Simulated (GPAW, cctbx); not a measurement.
# Convergence of structure factors with the cutoff: BaO

BaO in the cubic space group Fm3̄m, a = 5.602 Å. Three structure factors of the conventional cell, by PBE in GPAW, with cutoffs from 300 eV to 750 eV on a 6 × 6 × 6 mesh. The cell and the atoms were relaxed with PBE first.

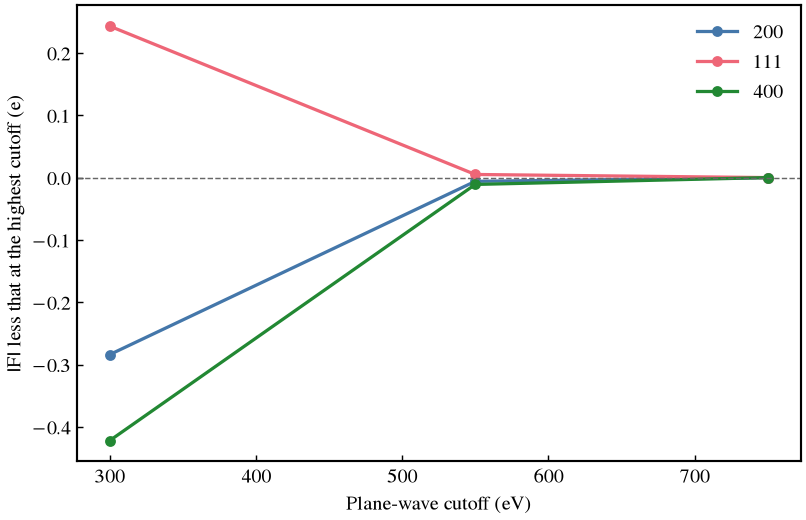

At 300 eV the worst of the three is off by 0.422 e from the last run. From 550 eV on, all three stay within 0.02 e of it. Bonding changes these structure factors by 1.93, 1.52 and 0.25 e.

Values given without a source come from calculations.

Wall times of the underlying runs (BaO), on shared hosts:

| program | run | level | atoms | k-mesh | cutoff | hardware | runs | wall time |
| --- | --- | --- | --- | --- | --- | --- | --- | --- |
| GPAW | SCF and density | PBE | 2 | 6×6×6 | 550 eV | 4 MPI ranks of Arm Neoverse V1 | 1 | 5.6 s |
| cctbx | structure factors | – | – | – | – | 1 thread of Arm Neoverse V1 | 3 | 0.31 to 0.33 s each |
| GPAW | SCF and density | PBE | 2 | 6×6×6 | 300 eV | 4 MPI ranks of Arm Neoverse V1 | 1 | 4.4 s |
| GPAW | SCF and density | PBE | 2 | 6×6×6 | 750 eV | 4 MPI ranks of Arm Neoverse V1 | 1 | 7 s |

Each time is that of one step. Some steps read the files of earlier runs, which need not all be listed here.
